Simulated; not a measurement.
# BiAs (model cell, started as layered BN type), mode at Γ of 107.1i cm⁻¹, pattern of space group no. 186: energy from the parent against largest atomic shift, fitted and tested on a withheld row

System: BiAs (model cell, started as layered BN type), mode at Γ of 107.1i cm⁻¹, pattern of space group no. 186, 2 Bi and 2 As in the cell. Cell as run: a = 4.982, b = 4.982, c = 6.046 Å, angles 90.0, 90.0, 120.0°, 4 atoms. From the study “BiAs (model cell, started as layered BN type): following an unstable mode”.

Method: DFT PBEsol, scalar-relativistic, plane waves, PAW. Settings shared by all rows: cutoff 420 eV, 12×12×8 k-mesh, Methfessel-Paxton occupations, smearing width 0.2 eV. Each path keeps the symmetry of its pattern, so a lower phase may lie along a pattern not tried. Spin-orbit coupling is left out, which can matter for the heavy elements here. A phonon run warned that its eigensolver left some bands unconverged in a pass. The starting cell was built on a prototype and not taken from a measurement, so the phase need not exist.

Results; the value marked ? is withheld:

```tsv
largest atomic shift (Å)	energy from the parent (meV/atom)
0	0.00
0.04	-1.68
0.08	-6.01
0.14	?
0.22	-14.13
0.32	28.74
```

**Question.** Fit the rows given and predict the energy from the parent at largest atomic shift = 0.14 Å.

**Law.** Measured from the parent, where it is zero, the energy is expanded in even powers of the amplitude, as for a mode whose two signs are alike. In symbols, E = c2 u² + c4 u⁴ + c6 u⁶, with energy from the parent in meV/atom.

**Fit.** Least squares on 4 rows gives c2 = -1055.3, c4 = 18214.9 and c6 = -50472.2.

```tsv
largest atomic shift (Å)	computed	fit	computed − fit
0.04	-1.68	-1.642	-0.038
0.08	-6.01	-6.021	0.011
0.22	-14.13	-14.130	0.000
0.32	28.74	28.740	0.000
```

The quadratic term is negative, so the parent is unstable along this mode; the fit's minimum lies at u = 0.184 Å, 16.8 meV/atom down.

**Prediction.** At largest atomic shift = 0.14 Å the law predicts -14.066 meV/atom. The computed value is -13.91 meV/atom, 0.156 above the prediction (1.1 % of it). The row lies between fitted rows, so this is an interpolation.

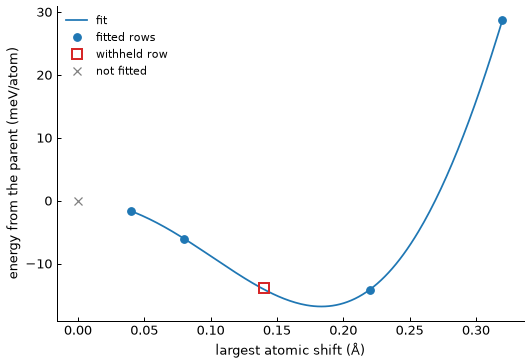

The rows, the fitted law and the withheld row.

Wall times in the study that this comes from, which may hold more runs than are used here (PBEsol, BiAs, 4 atoms, cutoff 420 eV), all on 4 threads of Arm Neoverse V2, shared host:

| run | k-mesh | q-mesh | runs | wall time |
| --- | --- | --- | --- | --- |
| SCF | 6×6×4 | – | 1 | 1.4 s |
| cell relaxation | 12×12×6 | – | 1 | 38 s |
| cell relaxation | 12×12×8 | – | 2 | 19 to 20 s each |
| DFPT phonons | 12×12×8 | – | 1 | 1.9 min |
| DFPT phonons | 12×12×8 | 2×2×2 | 1 | 7.4 min |
| SCF | 12×12×8 | – | 7 | 4.9 to 8.2 s each |

[Logs are printed without paths, hosts, clocks, repeated set-up lines and the standing remarks that a program may print on its own settings, such as how far it seeks lower states.]

[Hosts, paths, dates, database ids (printed as entryN), source tags and the programs' standing remarks are cut or masked in the printed files.]
